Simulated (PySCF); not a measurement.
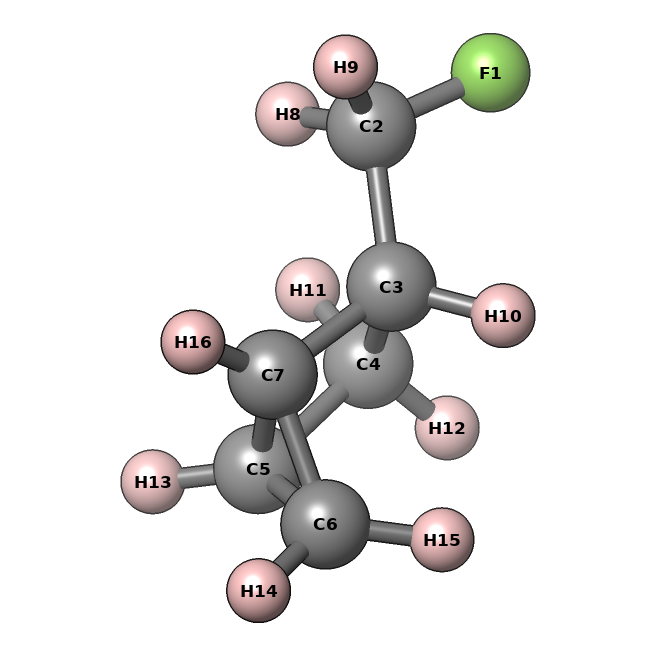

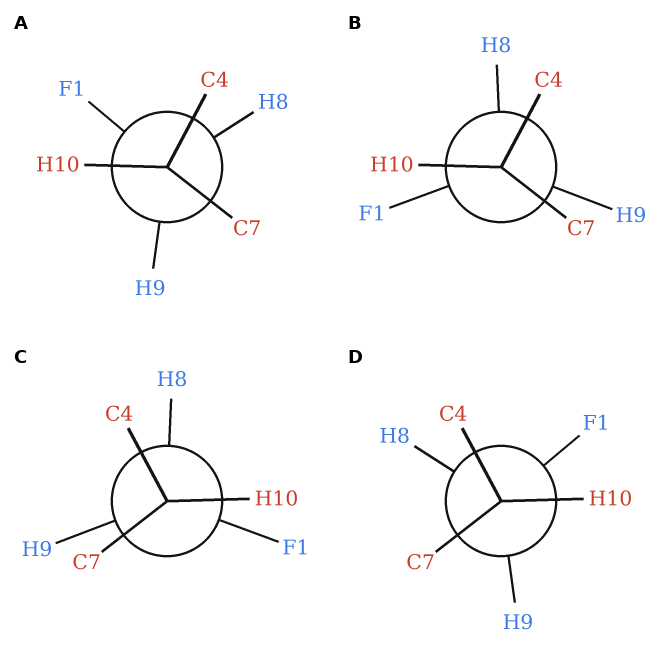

Distant atoms are faded towards the background colour. Bonds that would overlap in a projection are set slightly apart. Geometry: a distorted geometry made from a computed GFN2-xTB structure, not a minimum.

**Which Newman projection shows the view along C3–C2, with C3 in front?**

A. The torsion angle C4–C3–C2–F1 is −78°, synclinal (gauche).

Run time: the PBE0/pcSseg-1 NMR shielding run behind this (16 atoms in its input) took 19 s on one thread (processor not recorded).
